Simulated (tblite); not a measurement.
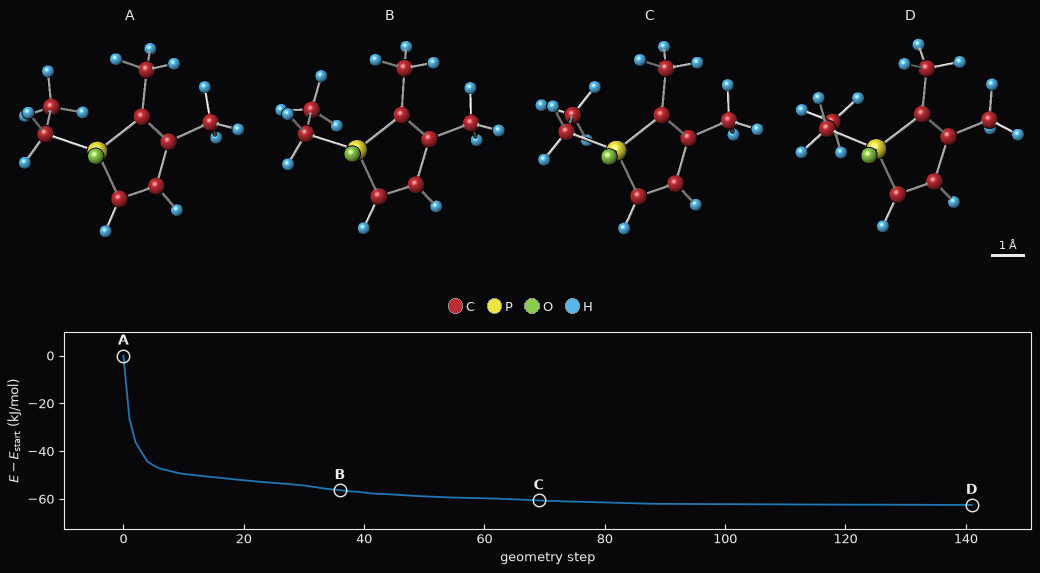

Frames of a relaxation of C$_{8}$H$_{13}$OP, marked on the history of the run. Style: ball-and-stick. Shown face on.

The calculation used GFN2-xTB geometry optimisation, gas phase (tblite). 

Question: Describe the path.

Answer: The largest moves after the best rigid fit, 1.42 Å, are those of H atoms. By element the largest moves are H 1.42 Å, C 0.54 Å, O 0.22 Å, P 0.16 Å. Among the contacts that change: C–C 1.418 → 1.464 Å, C–H 1.126 → 1.088 Å, C–P 1.781 → 1.818 Å, C–P 1.794 → 1.826 Å. Among the angles between lasting bonds that change: O–P–C 111.0° → 117.7°, H–C–H 115.0° → 108.6°, C–C–C 120.0° → 126.4°. Among other motions, torsion angles change about C–C by about 40°, C–P by about 30°, C–C by about 20°. Over 141 geometry steps the energy falls by 62.5 kJ/mol. From step 0 to 36: an H atom moves most (0.48 Å), energy −56.3 kJ/mol. From step 36 to 69: an H atom moves most (0.60 Å), energy −4.29 kJ/mol. From step 69 to 141: an H atom moves most (0.46 Å), energy −1.89 kJ/mol.

```
step  E − E(0), kJ/mol
   0              0.00
   1            -26.36
   2            -36.16
   3            -40.37
   4            -44.31
   5            -45.98
   6            -47.22
   7            -47.85
   8            -48.47
   9            -49.08
  10            -49.54
  17            -51.39
  24            -53.09
  31            -54.71
  38            -56.88
  44            -58.02
  51            -59.02
  58            -59.60
  65            -60.15
  72            -60.86
  79            -61.41
  86            -61.93
  93            -62.09
 100            -62.20
 107            -62.29
 113            -62.32
 120            -62.37
 127            -62.40
 134            -62.47
 141            -62.51
```

Timing: the GFN2-xTB geometry optimisation behind this (23 atoms in its input) took 1.4 s on one thread of Intel Xeon Platinum 8488C, with a peak memory of 0.18 GiB. The host was shared with other jobs.
